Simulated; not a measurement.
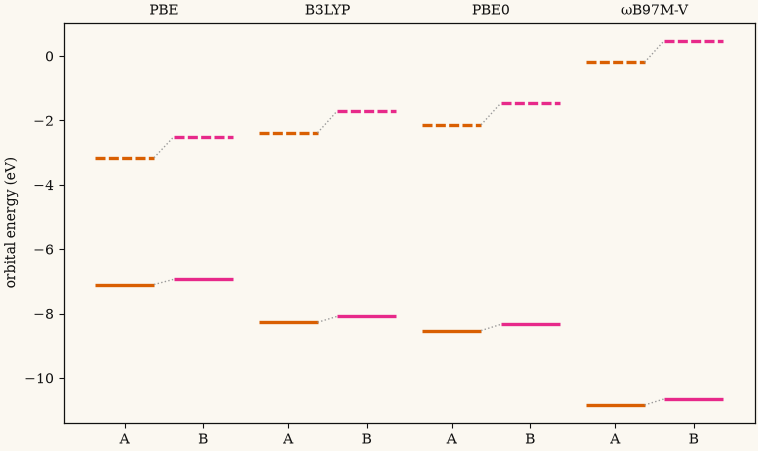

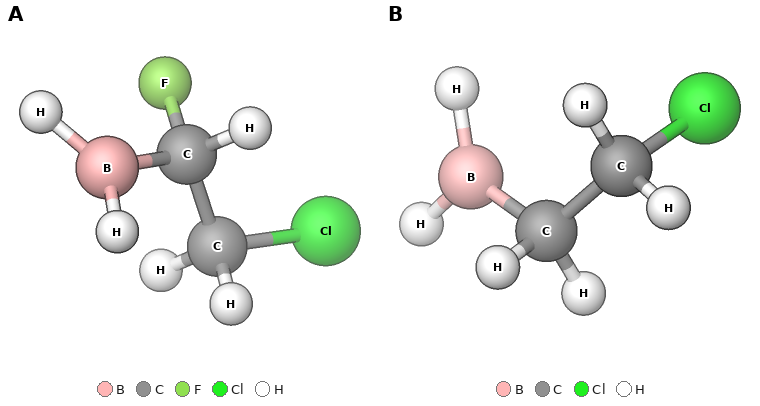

One change: A, C₂H₅BClF (SMILES B[C@H](F)CCl), becomes B, C₂H₆BCl (SMILES BCCCl). F on C is replaced by H. HOMO (solid) and LUMO (dashed) computed in def2-TZVPP at PBE0-D4/def2-TZVP geometries, both minima by their frequencies, gas phase. Empty levels above zero depend strongly on the basis.

**What does the change do to HOMO and LUMO?**

PBE: the HOMO rises by 0.16 eV, the LUMO rises by 0.65 eV, and the separation goes from 3.94 to 4.42 eV. B3LYP: the HOMO rises by 0.19 eV, the LUMO rises by 0.68 eV, and the separation goes from 5.89 to 6.38 eV. PBE0: the HOMO rises by 0.19 eV, the LUMO rises by 0.67 eV, and the separation goes from 6.39 to 6.87 eV. ωB97M-V: the HOMO rises by 0.19 eV, the LUMO rises by 0.67 eV, and the separation goes from 10.64 to 11.13 eV.

**Do the functionals agree on the effect?**

They agree on the direction for both levels; the HOMO shift lies between 0.16 and 0.19 eV and the LUMO shift between 0.65 and 0.68 eV, while the separations themselves differ by up to 6.7 eV between functionals.

Known limits of this run: one conformer of each flexible molecule.
